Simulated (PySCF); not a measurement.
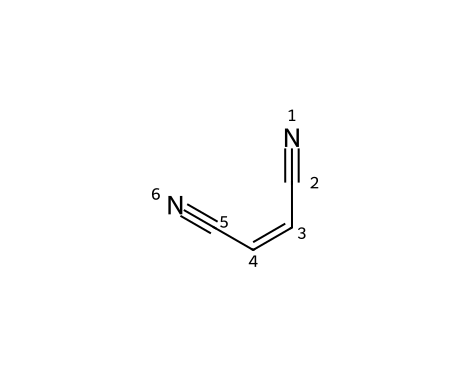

A structural formula, with wedges where it has stereocentres; small numbers name the atoms. The configuration is that of a computed structure (PBE0-D3(BJ)/def2-SVP).

### What are the Cahn–Ingold–Prelog descriptors?

C3=C4: Z.

### Write the isomeric SMILES.

N#C/C=C\C#N

Run time: the PBE0-D3(BJ)/def2-SVP geometry optimisation behind this (8 atoms in its input) took 7.5 s (wall time) on one thread (processor not recorded).
